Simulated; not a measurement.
## Run report: SiH₆SeO, molecular dynamics (part 1 of 5)

- system: SiH₆SeO
- method: RKS PBE0/def2-SVP

It belongs to a series of runs on one base structure; here: dynamics from the highest image of the converged band. Figures and captions count atoms from 1; the log counts them from 0 in places.

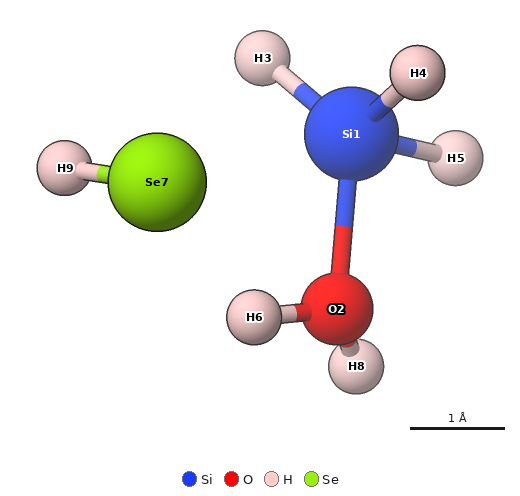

**Figure 1.** The starting structure (ball-and-stick view, seen at a tilt; atoms are numbered from 1 in the order of the input). Bond lengths as drawn: H–O 0.97 to 1.04 Å, H–Se 1.47 Å, H–Si 1.48 to 1.52 Å and O–Si 1.88 Å.

The input:
```yaml
crystal:
  periodic: [false, false, false]
  atoms:
    - { symbol: Si, position_ang: [-0.647639, -0.648581, -0.061869] }
    - { symbol: O, position_ang: [0.257022, 0.427347, 1.183011] }
    - { symbol: H, position_ang: [-1.304412, -0.074109, -1.268596] }
    - { symbol: H, position_ang: [-0.199247, -2.063365, -0.102877] }
    - { symbol: H, position_ang: [-1.798999, -0.671986, 0.926685] }
    - { symbol: H, position_ang: [1.077854, 0.745049, 0.620528] }
    - { symbol: Se, position_ang: [1.709367, 0.072311, -1.178197] }
    - { symbol: H, position_ang: [-0.189218, 1.028341, 1.801187] }
    - { symbol: H, position_ang: [1.095173, 1.185096, -1.919772] }
basis:
  gaussian: { orbitals: def2-SVP }
hamiltonian:
  xc: pbe0
md:
  timestep: 0.5
  n_steps: 200
  ensemble: nve
  temperature: 300.0
  initial_velocities: maxwell_boltzmann
  seed: 3559
```

Command:
```bash
dft run input.yaml --threads 2 --pin off --max-ram 3072MiB --backend cpu --events-out ev --progress --plain --runs-dir out
```

Output:
```
Engine: dft, aarch64-unknown-linux-gnu
Functional definition: PBE0
  parameter a = 0.25
  parameter kappa = 0.804
  parameter beta = 0.06672455060314922
  exchange = (1 - a)*pbe_x(kappa = kappa, mu = beta*pi^2/3) + a*exact_x
  correlation = pbe_c(beta = beta)
973 factors; integrals over basis functions are off by at most 3.1e-4 eV
mean field evaluation 1: about -75343.8997 eV, gradient 3.5e1 eV
mean field evaluation 2: about -75342.2147 eV, gradient 4.7e1 eV
mean field evaluation 4: about -75346.0450 eV, gradient 1.9e0 eV
mean field evaluation 8: about -75346.0595 eV, gradient 5.2e-2 eV
mean field -75346.05955113 eV, -2768.9166171106 hartree, gradient 3.0e-5 eV, S^2 0.000000; 0 other end points of the search recorded, 0 dependent functions left out
the calculation of the forces begins
reference -75346.05957510 eV, -2768.9166179913 hartree; 31, 31 occupied and 63, 63 virtual orbitals, 973 factors
md step     0: t =     0.00 fs  T =   300.0 K  F+E_penalty+E_count = -75346.05955113 eV  E_kin = 0.271446 eV  conserved = -75345.78810513 eV  (25 SCF iters)
these checks for a lower state are left out or cut short: starts, cluster_reference, orbital_swaps, neighbouring_geometries, increment
973 factors; integrals over basis functions are off by at most 3.2e-4 eV
mean field evaluation 16: about -75346.0350 eV, gradient 1.5e0 eV
mean field -75346.04650386 eV, -2768.9161376322 hartree, gradient 2.8e-5 eV, S^2 0.000000; 0 other end points of the search recorded, 0 dependent functions left out
the calculation of the forces begins
reference -75346.04652779 eV, -2768.9161385115 hartree; 31, 31 occupied and 63, 63 virtual orbitals, 973 factors
md step     1: t =     0.50 fs  T =   285.8 K  F+E_penalty+E_count = -75346.04650386 eV  E_kin = 0.258561 eV  conserved = -75345.78794309 eV  (24 SCF iters)
[... from here on the SCF iterations and repeated set-up lines of each step are left out, up to the last step ...]
md step     2: t =     1.00 fs  T =   247.5 K  F+E_penalty+E_count = -75346.01102073 eV  E_kin = 0.223955 eV  conserved = -75345.78706543 eV  (24 SCF iters)
md step     3: t =     1.50 fs  T =   200.5 K  F+E_penalty+E_count = -75345.96726431 eV  E_kin = 0.181388 eV  conserved = -75345.78587597 eV  (25 SCF iters)
md step     4: t =     2.00 fs  T =   164.0 K  F+E_penalty+E_count = -75345.93358265 eV  E_kin = 0.148421 eV  conserved = -75345.78516211 eV  (25 SCF iters)
md step     5: t =     2.50 fs  T =   149.7 K  F+E_penalty+E_count = -75345.92088198 eV  E_kin = 0.135488 eV  conserved = -75345.78539377 eV  (24 SCF iters)
md step     6: t =     3.00 fs  T =   154.3 K  F+E_penalty+E_count = -75345.92584229 eV  E_kin = 0.139607 eV  conserved = -75345.78623485 eV  (24 SCF iters)
md step     7: t =     3.50 fs  T =   164.4 K  F+E_penalty+E_count = -75345.93566914 eV  E_kin = 0.148717 eV  conserved = -75345.78695176 eV  (24 SCF iters)
md step     8: t =     4.00 fs  T =   167.7 K  F+E_penalty+E_count = -75345.93882019 eV  E_kin = 0.151695 eV  conserved = -75345.78712559 eV  (24 SCF iters)
md step     9: t =     4.50 fs  T =   160.1 K  F+E_penalty+E_count = -75345.93164989 eV  E_kin = 0.144822 eV  conserved = -75345.78682790 eV  (24 SCF iters)
md step    10: t =     5.00 fs  T =   145.4 K  F+E_penalty+E_count = -75345.91789752 eV  E_kin = 0.131550 eV  conserved = -75345.78634729 eV  (25 SCF iters)
md step    11: t =     5.50 fs  T =   131.1 K  F+E_penalty+E_count = -75345.90455586 eV  E_kin = 0.118626 eV  conserved = -75345.78592968 eV  (25 SCF iters)
md step    12: t =     6.00 fs  T =   124.1 K  F+E_penalty+E_count = -75345.89801285 eV  E_kin = 0.112312 eV  conserved = -75345.78570054 eV  (25 SCF iters)
md step    13: t =     6.50 fs  T =   128.4 K  F+E_penalty+E_count = -75345.90188203 eV  E_kin = 0.116184 eV  conserved = -75345.78569792 eV  (25 SCF iters)
md step    14: t =     7.00 fs  T =   144.0 K  F+E_penalty+E_count = -75345.91621653 eV  E_kin = 0.130295 eV  conserved = -75345.78592189 eV  (26 SCF iters)
md step    15: t =     7.50 fs  T =   167.0 K  F+E_penalty+E_count = -75345.93745353 eV  E_kin = 0.151104 eV  conserved = -75345.78634982 eV  (24 SCF iters)
md step    16: t =     8.00 fs  T =   190.0 K  F+E_penalty+E_count = -75345.95885692 eV  E_kin = 0.171944 eV  conserved = -75345.78691300 eV  (25 SCF iters)
md step    17: t =     8.50 fs  T =   203.7 K  F+E_penalty+E_count = -75345.97180161 eV  E_kin = 0.184357 eV  conserved = -75345.78744462 eV  (24 SCF iters)
md step    18: t =     9.00 fs  T =   199.9 K  F+E_penalty+E_count = -75345.96856507 eV  E_kin = 0.180903 eV  conserved = -75345.78766221 eV  (25 SCF iters)
md step    19: t =     9.50 fs  T =   176.2 K  F+E_penalty+E_count = -75345.94669666 eV  E_kin = 0.159417 eV  conserved = -75345.78727996 eV  (25 SCF iters)
md step    20: t =    10.00 fs  T =   140.1 K  F+E_penalty+E_count = -75345.91303438 eV  E_kin = 0.126736 eV  conserved = -75345.78629839 eV  (25 SCF iters)
md step    21: t =    10.50 fs  T =   108.1 K  F+E_penalty+E_count = -75345.88309794 eV  E_kin = 0.097851 eV  conserved = -75345.78524682 eV  (24 SCF iters)
md step    22: t =    11.00 fs  T =    97.3 K  F+E_penalty+E_count = -75345.87289501 eV  E_kin = 0.088000 eV  conserved = -75345.78489549 eV  (26 SCF iters)
md step    23: t =    11.50 fs  T =   112.9 K  F+E_penalty+E_count = -75345.88770567 eV  E_kin = 0.102194 eV  conserved = -75345.78551156 eV  (25 SCF iters)
md step    24: t =    12.00 fs  T =   145.5 K  F+E_penalty+E_count = -75345.91826532 eV  E_kin = 0.131694 eV  conserved = -75345.78657111 eV  (25 SCF iters)
md step    25: t =    12.50 fs  T =   177.8 K  F+E_penalty+E_count = -75345.94825610 eV  E_kin = 0.160917 eV  conserved = -75345.78733897 eV  (24 SCF iters)
md step    26: t =    13.00 fs  T =   196.4 K  F+E_penalty+E_count = -75345.96519077 eV  E_kin = 0.177692 eV  conserved = -75345.78749894 eV  (24 SCF iters)
md step    27: t =    13.50 fs  T =   197.2 K  F+E_penalty+E_count = -75345.96563609 eV  E_kin = 0.178453 eV  conserved = -75345.78718345 eV  (24 SCF iters)
md step    28: t =    14.00 fs  T =   184.6 K  F+E_penalty+E_count = -75345.95371428 eV  E_kin = 0.167035 eV  conserved = -75345.78667903 eV  (24 SCF iters)
md step    29: t =    14.50 fs  T =   166.5 K  F+E_penalty+E_count = -75345.93689313 eV  E_kin = 0.150680 eV  conserved = -75345.78621283 eV  (24 SCF iters)
md step    30: t =    15.00 fs  T =   150.8 K  F+E_penalty+E_count = -75345.92235921 eV  E_kin = 0.136451 eV  conserved = -75345.78590798 eV  (24 SCF iters)
md step    31: t =    15.50 fs  T =   142.6 K  F+E_penalty+E_count = -75345.91488733 eV  E_kin = 0.129068 eV  conserved = -75345.78581953 eV  (24 SCF iters)
md step    32: t =    16.00 fs  T =   143.5 K  F+E_penalty+E_count = -75345.91583536 eV  E_kin = 0.129868 eV  conserved = -75345.78596779 eV  (26 SCF iters)
md step    33: t =    16.50 fs  T =   150.8 K  F+E_penalty+E_count = -75345.92281153 eV  E_kin = 0.136472 eV  conserved = -75345.78633931 eV  (24 SCF iters)
md step    34: t =    17.00 fs  T =   158.2 K  F+E_penalty+E_count = -75345.93000491 eV  E_kin = 0.143151 eV  conserved = -75345.78685353 eV  (25 SCF iters)
md step    35: t =    17.50 fs  T =   157.3 K  F+E_penalty+E_count = -75345.92967090 eV  E_kin = 0.142359 eV  conserved = -75345.78731225 eV  (24 SCF iters)
md step    36: t =    18.00 fs  T =   141.5 K  F+E_penalty+E_count = -75345.91540408 eV  E_kin = 0.128003 eV  conserved = -75345.78740130 eV  (24 SCF iters)
md step    37: t =    18.50 fs  T =   110.6 K  F+E_penalty+E_count = -75345.88690916 eV  E_kin = 0.100054 eV  conserved = -75345.78685557 eV  (24 SCF iters)
md step    38: t =    19.00 fs  T =    74.9 K  F+E_penalty+E_count = -75345.85356630 eV  E_kin = 0.067770 eV  conserved = -75345.78579611 eV  (25 SCF iters)
md step    39: t =    19.50 fs  T =    52.0 K  F+E_penalty+E_count = -75345.83198376 eV  E_kin = 0.047087 eV  conserved = -75345.78489637 eV  (26 SCF iters)
md step    40: t =    20.00 fs  T =    56.2 K  F+E_penalty+E_count = -75345.83577614 eV  E_kin = 0.050874 eV  conserved = -75345.78490196 eV  (22 SCF iters)
md step    41: t =    20.50 fs  T =    87.3 K  F+E_penalty+E_count = -75345.86481159 eV  E_kin = 0.078971 eV  conserved = -75345.78584108 eV  (25 SCF iters)
md step    42: t =    21.00 fs  T =   130.2 K  F+E_penalty+E_count = -75345.90483494 eV  E_kin = 0.117850 eV  conserved = -75345.78698526 eV  (25 SCF iters)
md step    43: t =    21.50 fs  T =   166.2 K  F+E_penalty+E_count = -75345.93798148 eV  E_kin = 0.150360 eV  conserved = -75345.78762180 eV  (25 SCF iters)
md step    44: t =    22.00 fs  T =   183.4 K  F+E_penalty+E_count = -75345.95354525 eV  E_kin = 0.165963 eV  conserved = -75345.78758252 eV  (25 SCF iters)
md step    45: t =    22.50 fs  T =   181.2 K  F+E_penalty+E_count = -75345.95110788 eV  E_kin = 0.163994 eV  conserved = -75345.78711419 eV  (24 SCF iters)
md step    46: t =    23.00 fs  T =   166.6 K  F+E_penalty+E_count = -75345.93727012 eV  E_kin = 0.150735 eV  conserved = -75345.78653544 eV  (25 SCF iters)
md step    47: t =    23.50 fs  T =   148.9 K  F+E_penalty+E_count = -75345.92082444 eV  E_kin = 0.134763 eV  conserved = -75345.78606123 eV  (24 SCF iters)
md step    48: t =    24.00 fs  T =   136.5 K  F+E_penalty+E_count = -75345.90925264 eV  E_kin = 0.123466 eV  conserved = -75345.78578689 eV  (26 SCF iters)
md step    49: t =    24.50 fs  T =   134.0 K  F+E_penalty+E_count = -75345.90696172 eV  E_kin = 0.121214 eV  conserved = -75345.78574746 eV  (25 SCF iters)
md step    50: t =    25.00 fs  T =   142.2 K  F+E_penalty+E_count = -75345.91460142 eV  E_kin = 0.128653 eV  conserved = -75345.78594870 eV  (26 SCF iters)
md step    51: t =    25.50 fs  T =   157.6 K  F+E_penalty+E_count = -75345.92898523 eV  E_kin = 0.142622 eV  conserved = -75345.78636355 eV  (25 SCF iters)
md step    52: t =    26.00 fs  T =   173.3 K  F+E_penalty+E_count = -75345.94367208 eV  E_kin = 0.156782 eV  conserved = -75345.78689009 eV  (24 SCF iters)
md step    53: t =    26.50 fs  T =   180.7 K  F+E_penalty+E_count = -75345.95078235 eV  E_kin = 0.163476 eV  conserved = -75345.78730649 eV  (24 SCF iters)
md step    54: t =    27.00 fs  T =   173.8 K  F+E_penalty+E_count = -75345.94455871 eV  E_kin = 0.157250 eV  conserved = -75345.78730855 eV  (24 SCF iters)
md step    55: t =    27.50 fs  T =   153.8 K  F+E_penalty+E_count = -75345.92586709 eV  E_kin = 0.139144 eV  conserved = -75345.78672298 eV  (24 SCF iters)
md step    56: t =    28.00 fs  T =   131.0 K  F+E_penalty+E_count = -75345.90434307 eV  E_kin = 0.118531 eV  conserved = -75345.78581243 eV  (26 SCF iters)
md step    57: t =    28.50 fs  T =   120.2 K  F+E_penalty+E_count = -75345.89398917 eV  E_kin = 0.108720 eV  conserved = -75345.78526897 eV  (26 SCF iters)
md step    58: t =    29.00 fs  T =   129.7 K  F+E_penalty+E_count = -75345.90292141 eV  E_kin = 0.117314 eV  conserved = -75345.78560765 eV  (25 SCF iters)
md step    59: t =    29.50 fs  T =   154.1 K  F+E_penalty+E_count = -75345.92601733 eV  E_kin = 0.139438 eV  conserved = -75345.78657944 eV  (24 SCF iters)
md step    60: t =    30.00 fs  T =   178.0 K  F+E_penalty+E_count = -75345.94848449 eV  E_kin = 0.161051 eV  conserved = -75345.78743399 eV  (24 SCF iters)
md step    61: t =    30.50 fs  T =   186.9 K  F+E_penalty+E_count = -75345.95677326 eV  E_kin = 0.169113 eV  conserved = -75345.78765985 eV  (24 SCF iters)
md step    62: t =    31.00 fs  T =   176.0 K  F+E_penalty+E_count = -75345.94649754 eV  E_kin = 0.159218 eV  conserved = -75345.78727980 eV  (25 SCF iters)
md step    63: t =    31.50 fs  T =   150.4 K  F+E_penalty+E_count = -75345.92265900 eV  E_kin = 0.136044 eV  conserved = -75345.78661535 eV  (25 SCF iters)
md step    64: t =    32.00 fs  T =   120.6 K  F+E_penalty+E_count = -75345.89506581 eV  E_kin = 0.109079 eV  conserved = -75345.78598686 eV  (24 SCF iters)
md step    65: t =    32.50 fs  T =    97.0 K  F+E_penalty+E_count = -75345.87338330 eV  E_kin = 0.087802 eV  conserved = -75345.78558086 eV  (25 SCF iters)
md step    66: t =    33.00 fs  T =    86.8 K  F+E_penalty+E_count = -75345.86402445 eV  E_kin = 0.078565 eV  conserved = -75345.78545962 eV  (26 SCF iters)
md step    67: t =    33.50 fs  T =    92.1 K  F+E_penalty+E_count = -75345.86896641 eV  E_kin = 0.083352 eV  conserved = -75345.78561429 eV  (26 SCF iters)
md step    68: t =    34.00 fs  T =   110.3 K  F+E_penalty+E_count = -75345.88579482 eV  E_kin = 0.099794 eV  conserved = -75345.78600094 eV  (25 SCF iters)
md step    69: t =    34.50 fs  T =   134.7 K  F+E_penalty+E_count = -75345.90844217 eV  E_kin = 0.121904 eV  conserved = -75345.78653834 eV  (24 SCF iters)
md step    70: t =    35.00 fs  T =   156.5 K  F+E_penalty+E_count = -75345.92864464 eV  E_kin = 0.141575 eV  conserved = -75345.78706915 eV  (25 SCF iters)
md step    71: t =    35.50 fs  T =   167.2 K  F+E_penalty+E_count = -75345.93859676 eV  E_kin = 0.151258 eV  conserved = -75345.78733854 eV  (25 SCF iters)
md step    72: t =    36.00 fs  T =   163.4 K  F+E_penalty+E_count = -75345.93492525 eV  E_kin = 0.147840 eV  conserved = -75345.78708529 eV  (25 SCF iters)
md step    73: t =    36.50 fs  T =   150.4 K  F+E_penalty+E_count = -75345.92236615 eV  E_kin = 0.136062 eV  conserved = -75345.78630446 eV  (24 SCF iters)
md step    74: t =    37.00 fs  T =   141.3 K  F+E_penalty+E_count = -75345.91329344 eV  E_kin = 0.127820 eV  conserved = -75345.78547305 eV  (24 SCF iters)
md step    75: t =    37.50 fs  T =   149.2 K  F+E_penalty+E_count = -75345.92028959 eV  E_kin = 0.134988 eV  conserved = -75345.78530167 eV  (25 SCF iters)
md step    76: t =    38.00 fs  T =   176.6 K  F+E_penalty+E_count = -75345.94582423 eV  E_kin = 0.159796 eV  conserved = -75345.78602799 eV  (26 SCF iters)
md step    77: t =    38.50 fs  T =   212.0 K  F+E_penalty+E_count = -75345.97890939 eV  E_kin = 0.191785 eV  conserved = -75345.78712454 eV  (25 SCF iters)
md step    78: t =    39.00 fs  T =   237.5 K  F+E_penalty+E_count = -75346.00272567 eV  E_kin = 0.214884 eV  conserved = -75345.78784118 eV  (25 SCF iters)
md step    79: t =    39.50 fs  T =   240.8 K  F+E_penalty+E_count = -75346.00572842 eV  E_kin = 0.217884 eV  conserved = -75345.78784441 eV  (25 SCF iters)
md step    80: t =    40.00 fs  T =   220.8 K  F+E_penalty+E_count = -75345.98706780 eV  E_kin = 0.199784 eV  conserved = -75345.78728374 eV  (24 SCF iters)
md step    81: t =    40.50 fs  T =   186.0 K  F+E_penalty+E_count = -75345.95480739 eV  E_kin = 0.168307 eV  conserved = -75345.78650071 eV  (24 SCF iters)
md step    82: t =    41.00 fs  T =   149.2 K  F+E_penalty+E_count = -75345.92083751 eV  E_kin = 0.135037 eV  conserved = -75345.78580048 eV  (25 SCF iters)
md step    83: t =    41.50 fs  T =   122.3 K  F+E_penalty+E_count = -75345.89604702 eV  E_kin = 0.110672 eV  conserved = -75345.78537466 eV  (25 SCF iters)
md step    84: t =    42.00 fs  T =   112.5 K  F+E_penalty+E_count = -75345.88713989 eV  E_kin = 0.101830 eV  conserved = -75345.78531025 eV  (26 SCF iters)
md step    85: t =    42.50 fs  T =   121.0 K  F+E_penalty+E_count = -75345.89513275 eV  E_kin = 0.109522 eV  conserved = -75345.78561077 eV  (25 SCF iters)
md step    86: t =    43.00 fs  T =   142.7 K  F+E_penalty+E_count = -75345.91528028 eV  E_kin = 0.129076 eV  conserved = -75345.78620391 eV  (25 SCF iters)
md step    87: t =    43.50 fs  T =   167.4 K  F+E_penalty+E_count = -75345.93834785 eV  E_kin = 0.151426 eV  conserved = -75345.78692136 eV  (25 SCF iters)
md step    88: t =    44.00 fs  T =   183.4 K  F+E_penalty+E_count = -75345.95344719 eV  E_kin = 0.165966 eV  conserved = -75345.78748143 eV  (25 SCF iters)
md step    89: t =    44.50 fs  T =   182.4 K  F+E_penalty+E_count = -75345.95255640 eV  E_kin = 0.165018 eV  conserved = -75345.78753852 eV  (24 SCF iters)
md step    90: t =    45.00 fs  T =   164.5 K  F+E_penalty+E_count = -75345.93569980 eV  E_kin = 0.148802 eV  conserved = -75345.78689761 eV  (24 SCF iters)
md step    91: t =    45.50 fs  T =   141.0 K  F+E_penalty+E_count = -75345.91340596 eV  E_kin = 0.127572 eV  conserved = -75345.78583371 eV  (25 SCF iters)
md step    92: t =    46.00 fs  T =   129.3 K  F+E_penalty+E_count = -75345.90206473 eV  E_kin = 0.116963 eV  conserved = -75345.78510164 eV  (26 SCF iters)
md step    93: t =    46.50 fs  T =   140.8 K  F+E_penalty+E_count = -75345.91267226 eV  E_kin = 0.127359 eV  conserved = -75345.78531332 eV  (26 SCF iters)
md step    94: t =    47.00 fs  T =   172.1 K  F+E_penalty+E_count = -75345.94201893 eV  E_kin = 0.155733 eV  conserved = -75345.78628558 eV  (24 SCF iters)
md step    95: t =    47.50 fs  T =   207.8 K  F+E_penalty+E_count = -75345.97530493 eV  E_kin = 0.188049 eV  conserved = -75345.78725613 eV  (25 SCF iters)
md step    96: t =    48.00 fs  T =   231.6 K  F+E_penalty+E_count = -75345.99723514 eV  E_kin = 0.209584 eV  conserved = -75345.78765065 eV  (25 SCF iters)
md step    97: t =    48.50 fs  T =   235.9 K  F+E_penalty+E_count = -75346.00087817 eV  E_kin = 0.213453 eV  conserved = -75345.78742520 eV  (24 SCF iters)
md step    98: t =    49.00 fs  T =   223.3 K  F+E_penalty+E_count = -75345.98891634 eV  E_kin = 0.202065 eV  conserved = -75345.78685140 eV  (25 SCF iters)
md step    99: t =    49.50 fs  T =   202.9 K  F+E_penalty+E_count = -75345.96984264 eV  E_kin = 0.183619 eV  conserved = -75345.78622321 eV  (25 SCF iters)
md step   100: t =    50.00 fs  T =   185.3 K  F+E_penalty+E_count = -75345.95338381 eV  E_kin = 0.167643 eV  conserved = -75345.78574093 eV  (25 SCF iters)
md step   101: t =    50.50 fs  T =   178.7 K  F+E_penalty+E_count = -75345.94716534 eV  E_kin = 0.161646 eV  conserved = -75345.78551909 eV  (25 SCF iters)
md step   102: t =    51.00 fs  T =   186.9 K  F+E_penalty+E_count = -75345.95470974 eV  E_kin = 0.169090 eV  conserved = -75345.78561951 eV  (25 SCF iters)
md step   103: t =    51.50 fs  T =   208.2 K  F+E_penalty+E_count = -75345.97441130 eV  E_kin = 0.188364 eV  conserved = -75345.78604779 eV  (25 SCF iters)
md step   104: t =    52.00 fs  T =   235.2 K  F+E_penalty+E_count = -75345.99954960 eV  E_kin = 0.212831 eV  conserved = -75345.78671815 eV  (24 SCF iters)
md step   105: t =    52.50 fs  T =   256.9 K  F+E_penalty+E_count = -75346.01984962 eV  E_kin = 0.232442 eV  conserved = -75345.78740778 eV  (24 SCF iters)
md step   106: t =    53.00 fs  T =   262.3 K  F+E_penalty+E_count = -75346.02512470 eV  E_kin = 0.237354 eV  conserved = -75345.78777074 eV  (24 SCF iters)
md step   107: t =    53.50 fs  T =   246.6 K  F+E_penalty+E_count = -75346.01062166 eV  E_kin = 0.223138 eV  conserved = -75345.78748353 eV  (24 SCF iters)
md step   108: t =    54.00 fs  T =   215.6 K  F+E_penalty+E_count = -75345.98161320 eV  E_kin = 0.195055 eV  conserved = -75345.78655865 eV  (24 SCF iters)
md step   109: t =    54.50 fs  T =   184.7 K  F+E_penalty+E_count = -75345.95268888 eV  E_kin = 0.167138 eV  conserved = -75345.78555121 eV  (24 SCF iters)
md step   110: t =    55.00 fs  T =   170.2 K  F+E_penalty+E_count = -75345.93920361 eV  E_kin = 0.153981 eV  conserved = -75345.78522281 eV  (25 SCF iters)
md step   111: t =    55.50 fs  T =   177.2 K  F+E_penalty+E_count = -75345.94617051 eV  E_kin = 0.160377 eV  conserved = -75345.78579326 eV  (25 SCF iters)
md step   112: t =    56.00 fs  T =   197.1 K  F+E_penalty+E_count = -75345.96506524 eV  E_kin = 0.178345 eV  conserved = -75345.78671995 eV  (24 SCF iters)
```

Run time: the PBE0/def2-SVP dynamics run behind this (9 atoms in its input) took 6.7 min (wall time) on 2 threads of Arm Neoverse V1, with a peak memory of 0.2 GiB. The host was shared, and the program was a development build.
